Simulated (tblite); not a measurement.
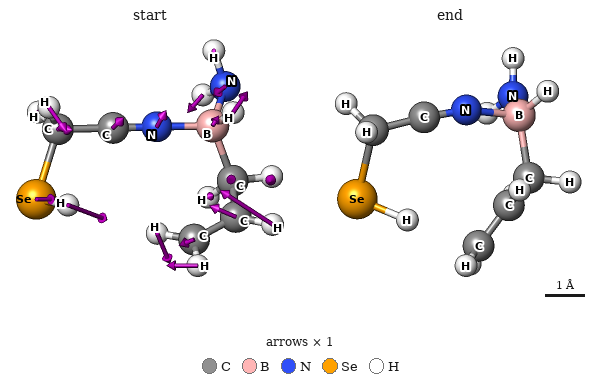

The structure of C5H11BN2Se before (left) and after (right) a relaxation, at one scale. The purple arrows give the displacements, at their true length.

Style: ball-and-stick. Shown at a tilt.

Theory: tblite 0.8.0, GFN2-xTB geometry optimisation, gas phase. 

Question: Describe what moved and what it gained.

Answer: Over 182 geometry steps the energy falls by 53.9 kJ/mol. The atom that moves furthest after the best rigid fit is an H atom (1.86 Å). Largest moves by element: H 1.86 Å, C 0.83 Å, Se 0.75 Å, N 0.62 Å, B 0.35 Å. Among the contacts that change: B–N 1.484 → 1.563 Å, C–Se 1.939 → 2.015 Å, B–N 1.544 → 1.472 Å, H–Se 1.540 → 1.471 Å. Bond angles that change, for instance: B–N–C 179.5° → 159.0°, B–N–H 107.7° → 118.2°, C–B–N 110.6° → 102.9°. Among other motions, groups turn about C–C by about 50°, B–C by about 40°, C–Se by about 25°.

Run time: the GFN2-xTB geometry optimisation behind this (20 atoms in its input) took 2 s of wall time on one thread of Intel Xeon at 2.7 GHz, with a peak memory of 0.18 GiB. The host was shared with other jobs.
